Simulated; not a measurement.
# KCaF3 (model cell, started as cubic perovskite with Ca in the octahedra), mode at q = (0.25, -0.5, -0.5) of 112.0i cm⁻¹, pattern of space group no. 140: energy from the parent against largest atomic shift, fitted and tested on a withheld row

System: KCaF3 (model cell, started as cubic perovskite with Ca in the octahedra), mode at q = (0.25, -0.5, -0.5) of 112.0i cm⁻¹, pattern of space group no. 140, 4 K, 4 Ca and 12 F in the cell. Cell as run: a = 6.110, b = 6.110, c = 9.661 Å, angles 71.6, 71.6, 90.0°, 20 atoms. From the study “What KCaF3 (model cell, started as cubic perovskite with Ca in the octahedra) distorts into”.

Method: DFT LDA, scalar-relativistic, plane waves, PAW. Settings shared by all rows: cutoff 420 eV. Of the 5 patterns followed to their end from this parent, this one ends 4.10 meV/atom above the lowest, Imma. Another end point lies within 1 meV/atom; how such a difference moves with mesh and cutoff was not tested. Each path keeps the symmetry of its pattern, so a lower phase may lie along a pattern not tried. The starting cell was built on a prototype and not taken from a measurement, so the phase need not exist.

Computed values, one withheld:

```
largest atomic shift (Å)  energy from the parent (meV/atom)
                       0                               0.00
                    0.04                              -0.28
                    0.08                              -1.11
                    0.14                              -3.31
                    0.22                                  ?
                    0.32                             -14.53
                    0.45                             -22.56
                     0.6                             -24.02
```

**Question.** What energy from the parent should the row at largest atomic shift = 0.22 Å hold? Fit a suitable law to the other rows.

**Law.** Measured from the parent, where it is zero, the energy is expanded in even powers of the amplitude, as for a mode whose two signs are alike. In symbols, E = c2 u² + c4 u⁴ + c6 u⁶, with energy from the parent in meV/atom.

**Fit.** Least squares on 6 rows gives c2 = -174.905, c4 = 330.461 and c6 = -83.2048.

```
largest atomic shift (Å)  computed      fit  computed − fit
                    0.04     -0.28   -0.279          -0.001
                    0.08     -1.11   -1.106          -0.004
                    0.14     -3.31   -3.302          -0.008
                    0.32    -14.53  -14.534           0.004
                    0.45    -22.56  -22.558          -0.002
                     0.6    -24.02  -24.020           0.000
```

The quadratic term is negative, so the parent is unstable along this mode; the fit's minimum lies at u = 0.546 Å, 25 meV/atom down.

**Prediction.** At largest atomic shift = 0.22 Å the law predicts -7.701 meV/atom. The computed value is -7.71 meV/atom, 0.009 below the prediction (0.1 % of it). The row lies between fitted rows, so this is an interpolation. The miss is 2.2 times the rms residual of the fit, 0.004.

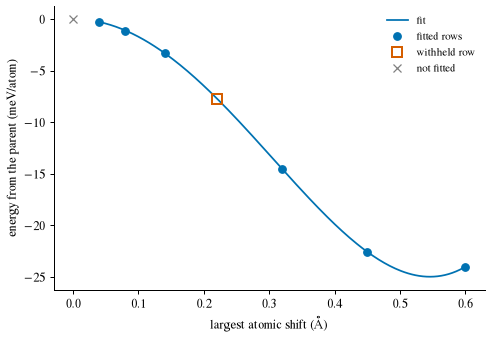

The rows, the fitted law and the withheld row.

Measured cost of this study's runs, whether or not they are used above (LDA, KCaF3, cutoff 420 eV), all on 4 threads of Arm Neoverse V1, shared host:

| run | atoms | k-mesh | q-mesh | runs | wall time |
| --- | --- | --- | --- | --- | --- |
| SCF | 5 | 4×4×4 | – | 1 | 1 s |
| cell relaxation | 5 | 4×4×4 | – | 1 | 3.3 s |
| cell relaxation | 5 | 6×6×6 | – | 1 | 2.1 s |
| cell relaxation | 5 | 8×8×8 | – | 1 | 3 s |
| DFPT phonons | 5 | 8×8×8 | – | 1 | 54 s |
| DFPT phonons | 5 | 8×8×8 | 4×4×4 | 1 | 12 min |
| SCF | 10 | 6×6×6 | – | 24 | 2.1 to 5.8 s each |
| cell relaxation | 10 | 6×6×6 | – | 6 | 9.7 to 53 s each |
| DFPT phonons | 10 | 6×6×6 | – | 3 | 5 to 9.4 min each |
| SCF | 20 | 4×4×4 | – | 9 | 6.9 to 9.7 s each |

[Logs are printed without paths, hosts, clocks, repeated set-up lines and the standing remarks that a program may print on its own settings, such as how far it seeks lower states.]

[Hosts, paths, dates, database ids (printed as entryN), source tags and the programs' standing remarks are cut or masked in the printed files.]
